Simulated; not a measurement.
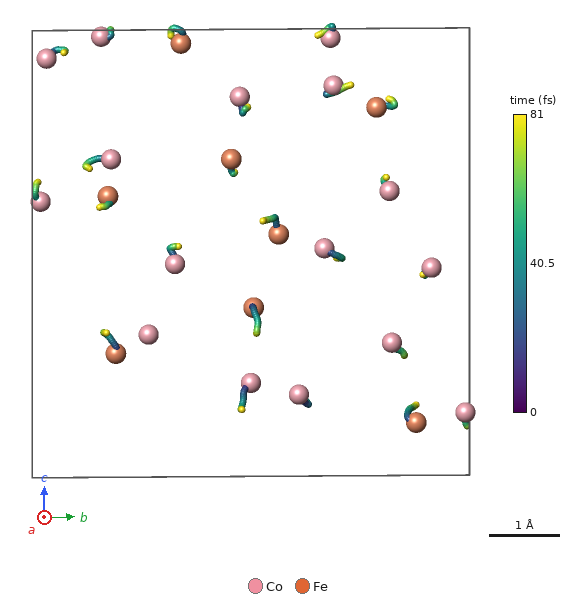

Molecular dynamics of an amorphous cell of composition FeCo₂ (24 atoms in the cell), 81 fs long. It starts from the last geometry of an earlier run, with fresh velocities. Dots mark each atom's position at evenly spaced times, coloured by time; spheres stand at the starting positions. Seen along the a axis in the simulation cell.

Method: DFT PBE, scalar-relativistic, plane waves, PAW. Run with plane-wave cutoff 420 eV; k-point mesh 1 × 1 × 1; Fermi-Dirac smearing 0.0888 eV; set temperature 1030 K; time step 3 fs.

Q: What do the traces tell about the motion?

A: Root-mean-square distances from the starting positions over the second half, with the common drift of all atoms taken out: Fe 0.35 Å, Co 0.28 Å. The run lasts only 81 fs, too short to tell vibration from diffusion. The mean temperature in the second half is 923 K (standard deviation 153 K). The potential energy in the second half lies on average 55.6 meV per atom below the first frame. The first frame is far from relaxed (forces up to 5.0 eV/Å), so much of the motion is the structure settling. The mean pressure there is −0.5 GPa.

Limits of the set-up: the k-point mesh may be coarse for a cell with partly filled bands; the periodic images lie only 6.3 Å apart, so the values are limited by the cell's size.

The run took 6.9 min on 2 threads of AMD EPYC (Zen 3) (shared host), peak memory 0.71 GiB.
